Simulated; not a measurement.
**Single-point calculation of AlHF₄**

The run: single-point calculation of AlHF₄. Method and program: RHF-MP2, frozen core/def2-SVPD.

Figures and captions count atoms from 1; the log counts them from 0 in places.

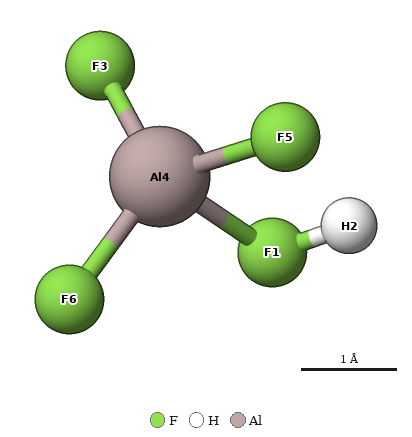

**Figure 1.** The input geometry (ball-and-stick view, seen at a tilt; atoms are numbered from 1 in the order of the input). Sticks mark near contacts.

Input:
```yaml
crystal:
  periodic: [false, false, false]
  atoms:
    - { symbol: F, position_ang: [-0.043197, 0.263753, -1.147882] }
    - { symbol: H, position_ang: [0.554356, -0.427121, -1.369248] }
    - { symbol: F, position_ang: [0.693121, 1.463984, 1.125724] }
    - { symbol: Al, position_ang: [-0.119599, 0.091012, 0.622068] }
    - { symbol: F, position_ang: [0.772313, -1.331876, 0.407061] }
    - { symbol: F, position_ang: [-1.768515, -0.04092, 0.872858] }
basis:
  gaussian: { orbitals: def2-SVPD }
hamiltonian:
  xc: hf
output:
  forces: true
correlation:
  method: mp2
```

Launched with:
```bash
dft run input.yaml --threads 1 --pin off --max-ram 2560MiB --backend cpu --events-out ev --progress --plain --runs-dir out
```

Log:
```
Engine: dft, aarch64-unknown-linux-gnu
Functional definition: HF
  exchange = exact_x
  correlation = 0
1175 factors; integrals over basis functions are off by at most 8.7e-4 eV
mean field evaluation 1: about -17414.9783 eV, gradient 4.9e1 eV
mean field evaluation 2: about -17414.9881 eV, gradient 4.9e1 eV
mean field evaluation 4: about -17418.8408 eV, gradient 2.2e0 eV
mean field evaluation 8: about -17418.8549 eV, gradient 2.1e-1 eV
mean field -17418.85505659 eV, -640.1311164056 hartree, gradient 1.6e-6 eV, S^2 0.000000; 0 other end points of the search recorded, 0 dependent functions left out
9 core orbitals not correlated: weight in the atoms' cores, before any rotation towards them, 1.000 or more for the frozen orbitals, at most 0.000 for the correlated occupied ones
reference -17418.85505659 eV, -640.1311164056 hartree; 16, 16 occupied and 99, 99 virtual orbitals, 1175 factors
second order -23.54971415 eV of doubles, -0.00000000 eV of singles
the calculation of the forces begins
Total energy: -17442.40477074 eV, -640.9965524380 hartree
Atom 0 at    -0.043197     0.263753    -1.147882 Å, force    -0.046118     0.583419    -2.297636 eV/Å
Atom 1 at     0.554356    -0.427121    -1.369248 Å, force     0.192635    -0.350094    -0.258224 eV/Å
Atom 2 at     0.693121     1.463984     1.125724 Å, force     0.072161     0.020788     0.167885 eV/Å
Atom 3 at    -0.119599     0.091012     0.622068 Å, force    -0.431654     0.098619     2.079626 eV/Å
Atom 4 at     0.772313    -1.331876     0.407061 Å, force     0.272503    -0.313180     0.150513 eV/Å
Atom 5 at    -1.768515    -0.040920     0.872858 Å, force    -0.059527    -0.039552     0.157835 eV/Å
Dipole moment:     0.235843    -0.171895    -0.672727 e Å
```

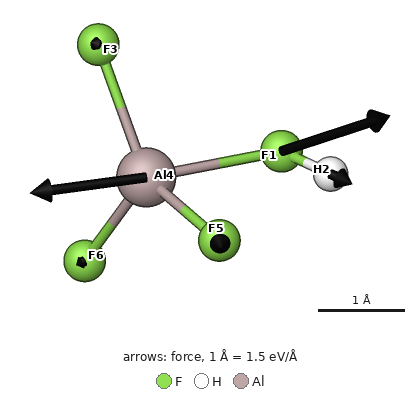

**Figure 2.** Forces on the atoms as black arrows (ball-and-stick view, seen at a tilt; atoms are numbered from 1 in the order of the input). The largest act on F1 (2.37 eV/Å); Al4 (2.13 eV/Å). The geometry is not a stationary point of this energy.

Summary:

```json
{"quantity": "outcome", "value": "converged"}
{"quantity": "total energy", "value": "−17442.4048 eV"}
{"quantity": "mean-field energy", "value": "−17418.8551 eV"}
{"quantity": "largest force (length of the vector)", "value": "2.371 eV/Å"}
{"quantity": "hardware", "value": "1 thread of Arm Neoverse N1, 98 GiB of memory available, shared host"}
{"quantity": "wall time", "value": "12 s"}
{"quantity": "peak memory", "value": "0.32 GiB"}
```
